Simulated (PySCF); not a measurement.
# Run report: C3H2F2, excited-state calculation

System: C3H2F2, SMILES FC1=C(F)C1.
Method: ADC(2)/6-31G**, RHF (PySCF 2.14.0).

The geometry was optimised with X3LYP/3-21G.

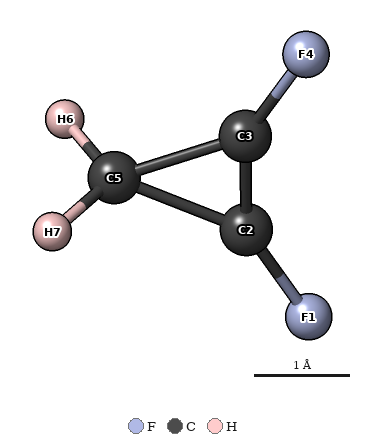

**Figure 1.** The input geometry (ball-and-stick view, seen at a tilt; atoms are numbered from 1 in the order of the input). Bond lengths as drawn: C–C 1.29 to 1.53 Å, C–F 1.34 Å and C–H 1.09 Å.

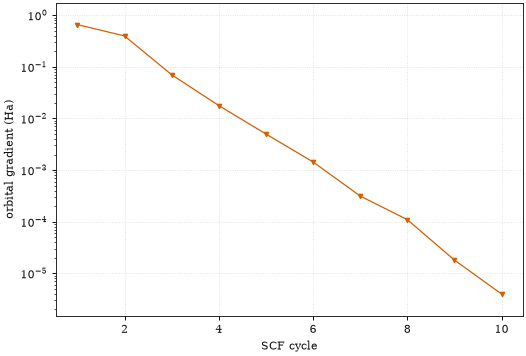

**Figure 2.** Convergence of the self-consistent field: orbital gradient against the SCF cycle. The residual falls at every step.

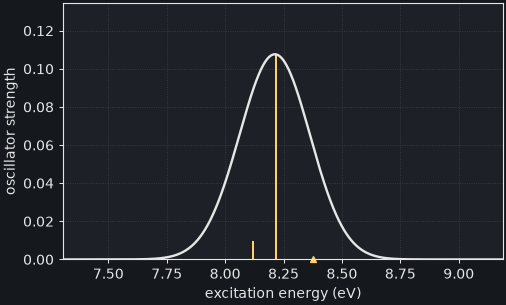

**Figure 3.** Computed excitations as sticks (degenerate states added up, dark ones marked on the axis), with a Gaussian envelope of 0.35 eV full width at half maximum, scaled to the tallest. Of the 3 states the lowest lies at 8.12 eV (f = 0.010); the strongest line is at 8.22 eV, or 151 nm (f = 0.108).

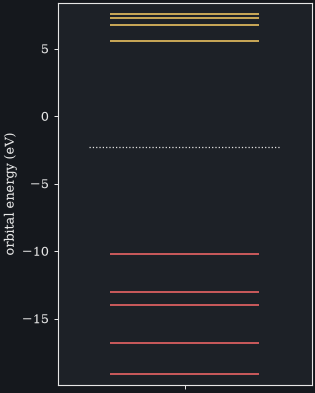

**Figure 4.** Orbital energies near the frontier (SCF reference); the dotted line parts filled from empty levels, and levels within 0.02 eV of each other stand side by side. Highest filled −10.20 eV, lowest empty 5.56 eV, 15.76 eV apart.

These pictures come from the run below.

Input (run.py)
```python
from pyscf import gto, scf, adc

molecule = gto.Mole()
molecule.atom = 'input.xyz'
molecule.basis = '6-31g**'
molecule.cart = True
molecule.verbose = 4
molecule.max_memory = 1860
molecule.build()

hf = scf.RHF(molecule)
hf.kernel()

myadc = adc.ADC(hf, frozen=5)
myadc.method = 'adc(2)'

myadc.method_type = 'ee'
e, vec, osc, x = myadc.kernel(nroots=3)

roots = e * 27.211386
print('root  energy (eV)  strength')
for i, (w, f) in enumerate(zip(roots, osc), 1):
    print('%3d %10.4f %10.5f' % (i, w, f))
```

File input.xyz
```
7
C3H2F2
F      0.056980    -1.933756     0.971391
C     -0.072001    -0.776783     0.315002
C     -0.666389    -0.036619    -0.557023
F     -1.613433     0.146885    -1.481581
C      0.508183     0.632695     0.163095
H      0.307234     1.377244     0.931622
H      1.450330     0.767679    -0.365410
```

Command:
```bash
OMP_NUM_THREADS=1 python run.py
```

Log
```
PySCF version 2.14.0

[INPUT] num. atoms = 7
[INPUT] num. electrons = 38
[INPUT] charge = 0
[INPUT] spin (= nelec alpha-beta = 2S) = 0
[INPUT] symmetry False subgroup None
[INPUT] Mole.unit = angstrom
[INPUT] Cartesian GTO integrals (6d 10f)
[INPUT] Symbol           X                Y                Z      unit          X                Y                Z       unit  Magmom
[INPUT]  1 F      0.056980000000  -1.933756000000   0.971391000000 AA    0.107676594578  -3.654269231734   1.835662949867 Bohr   0.0
[INPUT]  2 C     -0.072001000000  -0.776783000000   0.315002000000 AA   -0.136062170695  -1.467907128218   0.595267508690 Bohr   0.0
[INPUT]  3 C     -0.666389000000  -0.036619000000  -0.557023000000 AA   -1.259292702423  -0.069199880955  -1.052620915084 Bohr   0.0
[INPUT]  4 F     -1.613433000000   0.146885000000  -1.481581000000 AA   -3.048946490335   0.277572421807  -2.799782321359 Bohr   0.0
[INPUT]  5 C      0.508183000000   0.632695000000   0.163095000000 AA    0.960326691160   1.195620270382   0.308204882286 Bohr   0.0
[INPUT]  6 H      0.307234000000   1.377244000000   0.931622000000 AA    0.580588116155   2.602613966700   1.760510431620 Bohr   0.0
[INPUT]  7 H      1.450330000000   0.767679000000  -0.365410000000 AA    2.740726490240   1.450703061580  -0.690524823177 Bohr   0.0

nuclear repulsion = 155.133333464349
number of shells = 36
number of NR pGTOs = 154
number of NR cGTOs = 85
basis = 6-31g**
ecp = {}

******** <class 'pyscf.scf.hf.RHF'> ********
method = RHF
initial guess = minao
damping factor = 0
level_shift factor = 0
DIIS = <class 'pyscf.scf.diis.CDIIS'>
diis_start_cycle = 1
diis_space = 8
diis_damp = 0
SCF conv_tol = 1e-09
SCF conv_tol_grad = None
SCF max_cycles = 50
direct_scf = True
direct_scf_tol = 1e-13
Set gradient conv threshold to 3.16228e-05
Initial guess from minao.
init E= -314.560153651929
  HOMO = -0.1959880263324  LUMO = 0.131188569104968  gap/eV = 8.90293
cycle= 1 E= -313.388057615597  delta_E= 1.17  |g|= 0.658  |ddm|= 2.72
  HOMO = -0.433986636077642  LUMO = 0.129886709715375  gap/eV = 15.34378
cycle= 2 E= -313.466044033186  delta_E= -0.078  |g|= 0.397  |ddm|= 0.785
  HOMO = -0.378269646283463  LUMO = 0.197970467679797  gap/eV = 15.68029
cycle= 3 E= -313.494612177937  delta_E= -0.0286  |g|= 0.0703  |ddm|= 0.35
  HOMO = -0.371365762702897  LUMO = 0.207697004120795  gap/eV = 15.75710
cycle= 4 E= -313.496429535956  delta_E= -0.00182  |g|= 0.0178  |ddm|= 0.101
  HOMO = -0.37582049432246  LUMO = 0.203358180659491  gap/eV = 15.76025
cycle= 5 E= -313.496595659407  delta_E= -0.000166  |g|= 0.00501  |ddm|= 0.0415
  HOMO = -0.374867049165625  LUMO = 0.204415814420231  gap/eV = 15.76309
cycle= 6 E= -313.496613330804  delta_E= -1.77e-05  |g|= 0.00144  |ddm|= 0.0186
  HOMO = -0.374901540821873  LUMO = 0.204332045311951  gap/eV = 15.76175
cycle= 7 E= -313.496614505871  delta_E= -1.18e-06  |g|= 0.000315  |ddm|= 0.00466
  HOMO = -0.374884788835352  LUMO = 0.204354698427959  gap/eV = 15.76191
cycle= 8 E= -313.496614551024  delta_E= -4.52e-08  |g|= 0.00011  |ddm|= 0.00056
  HOMO = -0.374880773097304  LUMO = 0.204351187727196  gap/eV = 15.76170
cycle= 9 E= -313.496614555604  delta_E= -4.58e-09  |g|= 1.81e-05  |ddm|= 0.000154
  HOMO = -0.374882590280128  LUMO = 0.204349870801895  gap/eV = 15.76172
cycle= 10 E= -313.496614555763  delta_E= -1.58e-10  |g|= 3.99e-06  |ddm|= 2.99e-05
  HOMO = -0.374882976531254  LUMO = 0.204349630234312  gap/eV = 15.76172
Extra cycle  E= -313.496614555769  delta_E= -5.91e-12  |g|= 1.54e-06  |ddm|= 5.85e-06
converged SCF energy = -313.496614555769

******** <class 'pyscf.adc.radc.RADC'> ********
******** ADC Orbital Information ********
Number of Frozen Occupied Orbitals: 5
Number of Frozen Virtual Orbitals: 0
Number of Active Occupied Orbitals: 14
Number of Active Virtual Orbitals: 66
*****************************************
Reference correlation energy (doubles): -0.73854127
MP2 correlation energy of reference state (a.u.) = -0.73854127

******** <class 'pyscf.adc.radc_ee.RADCEE'> ********
max_space = 12
max_cycle = 50
conv_tol = 1e-08

*************************************************************
        ADC calculation summary (singlet states only)
*************************************************************
adc(2) root 0  |  Energy (Eh) =   0.2982989568  |  Energy (eV) =   8.11712806  |  Osc. strength = 0.00971580  |  conv = True
adc(2) root 1  |  Energy (Eh) =   0.3020648517  |  Energy (eV) =   8.21960328  |  Osc. strength = 0.10764162  |  conv = True
adc(2) root 2  |  Energy (Eh) =   0.3078867721  |  Energy (eV) =   8.37802581  |  Osc. strength = 0.00012768  |  conv = True
root  energy (eV)  strength
  1     8.1171    0.00972
  2     8.2196    0.10764
  3     8.3780    0.00013
```

Results in brief

```csv
quantity,value
outcome,converged
SCF energy,−313.496615 hartree
correlation energy,−0.738541 hartree
basis functions,85
HOMO of the SCF reference,−10.20 eV
LUMO of the SCF reference,5.56 eV
lowest excitation,8.12 eV
hardware,"1 thread of Arm Neoverse V1, 24 GiB of memory available, shared host"
wall time,27 s
peak memory,0.84 GiB
```
